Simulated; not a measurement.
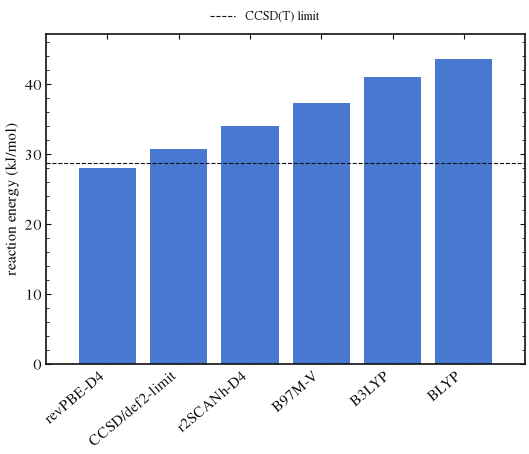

Electronic reaction energy of SiH₂ClF (F[SiH2]Cl) + C₂H₆O (CCO) → C₂H₇ClOSi (CCO[SiH2]Cl) + HF (F) (SMILES in brackets) at several levels (functionals in def2-TZVPP unless a basis is named), isolated molecules at PBE0-D4 triple-zeta geometries, minima by their frequencies, no zero-point or thermal terms. The line is frozen-core CCSD(T) at the basis limit (MP2 extrapolated from triple and quadruple zeta, plus CCSD(T) less MP2 in a smaller set). No dispersion term is added to B3LYP and BLYP.

> What do zero-point energy and temperature add?

Zero-point change −6.1 kJ/mol; at 298.15 K and 1 bar the CCSD(T) limit plus thermal terms gives an enthalpy of reaction of 26.4 and a free energy of 30.6 kJ/mol (harmonic PBE0-D4 modes, ideal gas).

> Give the values.

```
          level  kJ/mol  less CCSD(T) limit
      revPBE-D4    28.0                −0.8
CCSD/def2-limit    30.8                 2.0
     r2SCANh-D4    34.1                 5.3
         B97M-V    37.3                 8.5
          B3LYP    41.0                12.3
           BLYP    43.6                14.9
  CCSD(T) limit    28.8                 0.0
```

Note: one conformer of each flexible molecule.
